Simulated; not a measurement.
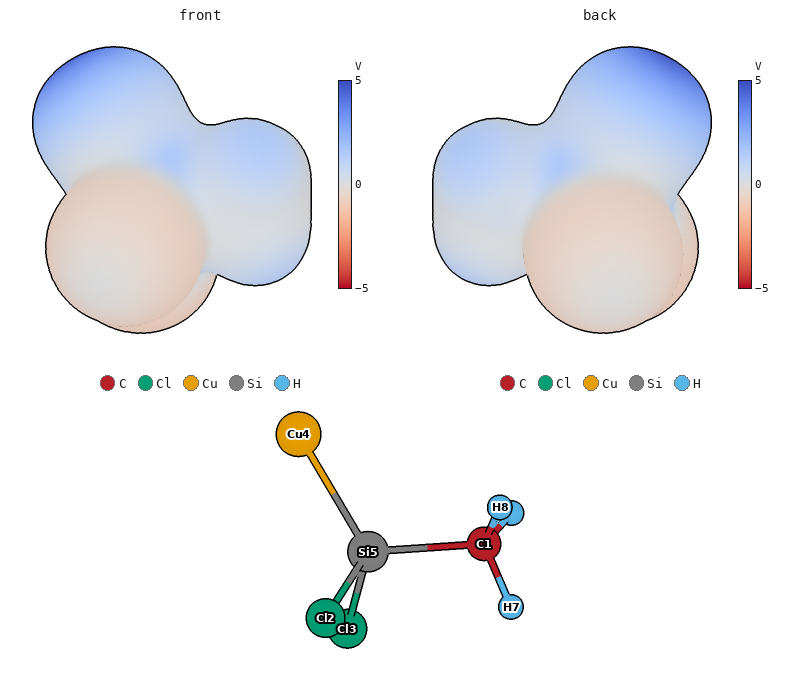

CH₃Cl₂CuSi (SMILES C[Si](Cl)(Cl)[Cu]). The molecular electrostatic potential painted on the density surface at 0.004 e/bohr³, seen from the front and from behind; the colour scale runs from red (negative) to blue (positive). The bare structure is drawn below in the same view.

Geometry: PBE-D3(BJ)/def2-SVP.

All numbers below come from isolated molecule in a Gaussian basis; Kohn-Sham density functional theory, functional PBE0.

```yaml
atoms:
  - { symbol: C, position_ang: [-1.1489, -0.3145, 0.3106] }
  - { symbol: Cl, position_ang: [-0.2780, -1.5368, -2.5038] }
  - { symbol: Cl, position_ang: [-3.3775, -1.9832, -1.2458] }
  - { symbol: Cu, position_ang: [-0.6909, -3.7770, 0.2105] }
  - { symbol: Si, position_ang: [-1.3405, -1.8806, -0.7172] }
  - { symbol: H, position_ang: [-1.7399, -0.3950, 1.2449] }
  - { symbol: H, position_ang: [-1.5112, 0.5582, -0.2701] }
  - { symbol: H, position_ang: [-0.0833, -0.1556, 0.5711] }
```

**Where is the surface potential most negative and most positive?**

The most negative region (about −0.8 V) lies over Cl2 and Cl3, the most positive (about +4.3 V) over Cu4.

**How polar is the molecule by this calculation?**

Its dipole moment is 4.44 D.

Run time: the run behind this (8 atoms in its input) took 16 s on 2 threads of Arm Neoverse V1. Launch command: `dft run input.yaml --threads 2 --pin off --max-ram 4350MiB --events-out events.jsonl --progress --plain --runs-dir runs`. The host was shared, so the time is rough. The program was a development build.
